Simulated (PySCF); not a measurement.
## C5H9O: EPR calculation

- system: C5H9O, multiplicity 2
- method: UKS B3LYP, pcH-1 on C H O, non-relativistic, mean-field spin-orbit, GIAO (PySCF 2.14.0)

It belongs to a series of runs on one base structure; here: H removed from O.

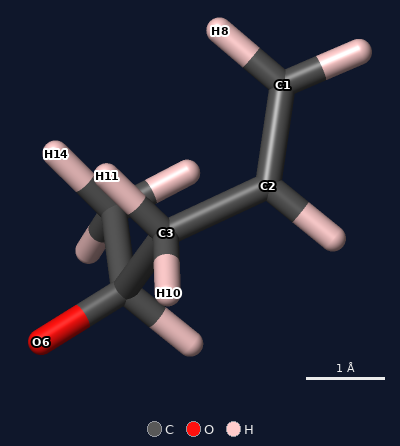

Fig. 1: The structure as given in the input (stick view, seen at a tilt; atoms are numbered from 1 in the order of the input).

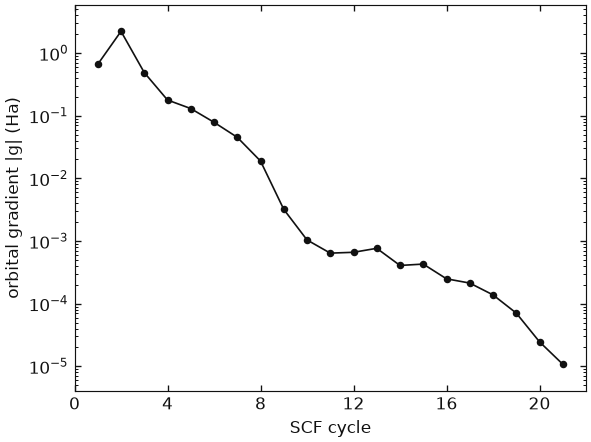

Fig. 2: Convergence of the self-consistent field: orbital gradient |g| against the SCF cycle. All cycles printed in the log are drawn one after another.

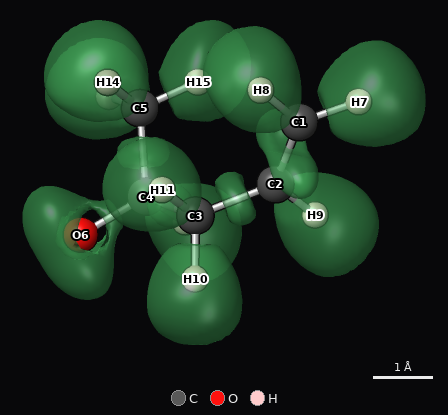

Fig. 3: Isosurface of the ELF at 0.8 (green), seen at a tilt. Core shells and regions of very low density are left out. Values along some short contacts: C–O (1.30 Å): the ELF peaks at about 0.90 between the atoms (a shared but strongly polarised pair). C–C (1.33 Å): the ELF peaks at about 0.95 between the atoms; a multiple bond by its length, whose ELF region spreads away from the axis.

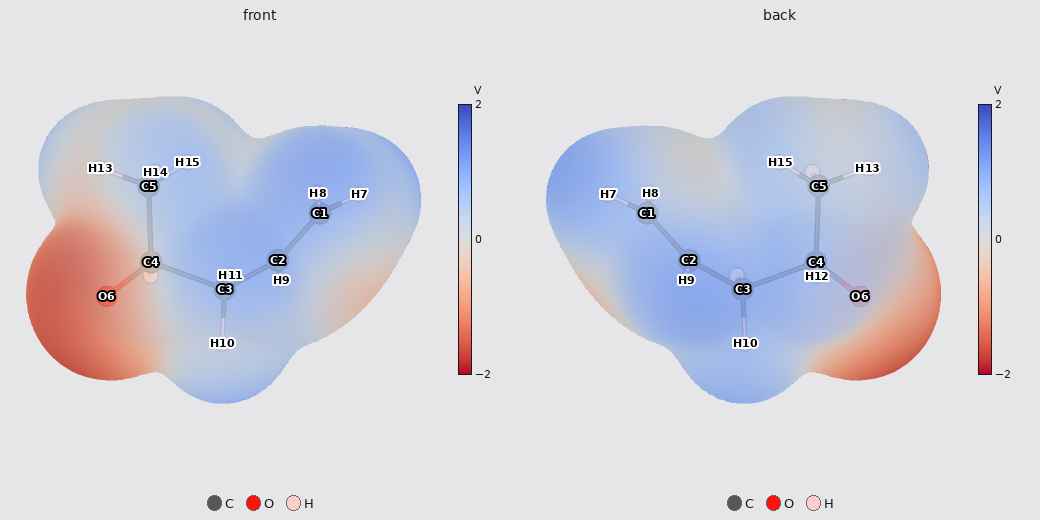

Fig. 4: The molecular electrostatic potential painted on the density surface at 0.002 e/bohr³, seen face on and from behind; the colour scale runs from red (negative) to blue (positive).

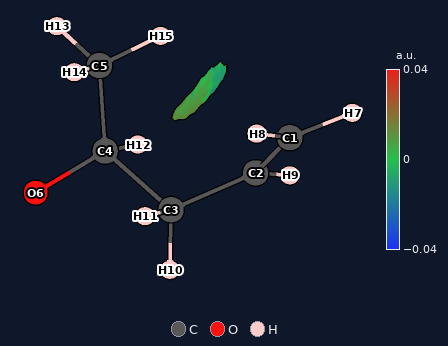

Fig. 5: Non-covalent interaction (NCI) plot: the surface where the reduced density gradient is 0.6, for densities under 0.05 a.u., coloured by sign(λ₂)ρ; seen at a tilt.

The input that produced these results follows, with the program's output.

## The input
```
{"job": {"kind": "epr", "basis": "pcH-1"}, "charge": 0, "multiplicity": 2}
C     -1.786496     0.857817    -0.827341
C     -1.397034    -0.171246    -0.086510
C     -0.218207    -1.001176    -0.393708
C      1.013225    -0.689314     0.613762
C      1.425910     0.778231     0.481010
O      1.939555    -1.576819     0.400203
H     -2.669122     1.427093    -0.592027
H     -1.245471     1.153762    -1.710860
H     -1.949158    -0.439959     0.804897
H     -0.426034    -2.063566    -0.277555
H      0.172909    -0.806520    -1.391386
H      0.519594    -0.852828     1.604179
H      2.227315     0.982583     1.187355
H      1.803042     0.973940    -0.519892
H      0.585558     1.435992     0.685960
```

The first line tells a small driver script what to run in PySCF; the rest is the geometry in Å.

Launch command:
```bash
OMP_NUM_THREADS=1 python <driver script> task.json out
```

## Log
```
UKS, coarse grid
  cycle   1  E = -270.87238447  |g| = 6.61e-01
  cycle   2  E = -266.46657883  |g| = 2.22e+00
  cycle   3  E = -270.90795126  |g| = 4.88e-01
  cycle   4  E = -271.08123802  |g| = 1.78e-01
  cycle   5  E = -271.09401704  |g| = 1.30e-01
  cycle   6  E = -271.09897162  |g| = 7.85e-02
  cycle   7  E = -271.10154106  |g| = 4.52e-02
  cycle   8  E = -271.10244306  |g| = 1.89e-02
  cycle   9  E = -271.10261346  |g| = 3.20e-03
  cycle  10  E = -271.10262078  |g| = 1.04e-03
  cycle  11  E = -271.10262307  |g| = 6.40e-04
UKS, final grid
  cycle   1  E = -271.10264247  |g| = 6.60e-04
  cycle   2  E = -271.10264385  |g| = 7.64e-04
  cycle   3  E = -271.10264460  |g| = 4.07e-04
  cycle   4  E = -271.10264614  |g| = 4.28e-04
  cycle   5  E = -271.10264976  |g| = 2.49e-04
  cycle   6  E = -271.10265103  |g| = 2.13e-04
  cycle   7  E = -271.10265229  |g| = 1.38e-04
  cycle   8  E = -271.10265254  |g| = 7.07e-05
  cycle   9  E = -271.10265257  |g| = 2.46e-05
  cycle  10  E = -271.10265257  |g| = 1.08e-05
E = -271.10265257 Eh   <S^2> = 0.7554 (exact 0.7500)
g shifts (ppm)      1          2          3
  rmc          -276       -276       -276
  gc            -11         26         53
  oz_so          23       5461      46729
  total        -264       5212      46507
hyperfine (MHz)  atom isotope    a_iso     a_fc   dipolar eigenvalues
    0   13C       6.70       6.70     -5.56     -4.69     10.25
    1   13C      -1.19      -1.19     -6.44      0.13      6.31
    2   13C      98.94      98.94    -16.95    -16.56     33.52
    3   13C     -44.69     -44.69     -7.42      3.14      4.28
    4   13C      -2.31      -2.31     -2.09     -1.65      3.73
    5   17O     -45.23     -45.23   -236.09    117.43    118.66
    6    1H      -0.42      -0.42     -2.95     -0.78      3.73
    7    1H      -2.44      -2.44     -1.66     -0.55      2.21
    8    1H       1.66       1.66     -2.46     -0.82      3.28
    9    1H     -14.16     -14.16     -9.19     -2.52     11.71
   10    1H      -8.31      -8.31     -8.74     -1.88     10.62
   11    1H     146.25     146.25     -6.83     -4.04     10.87
   12    1H       0.19       0.19     -3.47     -2.54      6.00
   13    1H       1.94       1.94     -3.25     -2.70      5.95
   14    1H       1.24       1.24     -2.55     -1.33      3.88
```

## Key numbers

- outcome: converged
- total energy: −271.102653 hartree
- ⟨S²⟩: 0.755
- isotropic g: 2.0195
- hardware: 1 CPU thread, shared host
- wall time: 50 s
- peak memory: 0.96 GiB

## Remarks

Checks after the run noted: orbitally degenerate or nearly so: second-order g, spin-orbit hyperfine and D do not apply.

Hardware: one thread of Arm Neoverse V1. The machine was shared with other jobs.
